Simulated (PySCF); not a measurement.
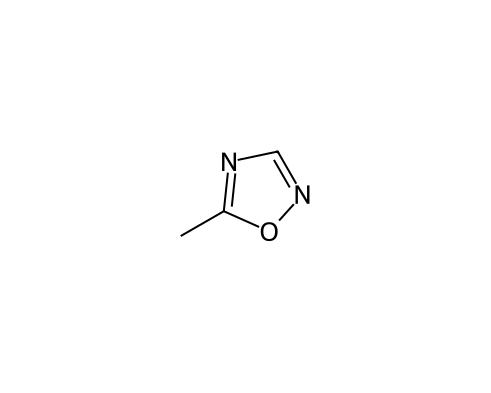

Source: calculation with PySCF.

> Transcribe the drawing into SMILES.

Cc1ncno1

> What is the molecular formula?

C3H4N2O.

Time and hardware: the PBE0-D3(BJ)/def2-SVP geometry optimisation behind this (10 atoms in its input) took 25 s on one thread (processor not recorded).
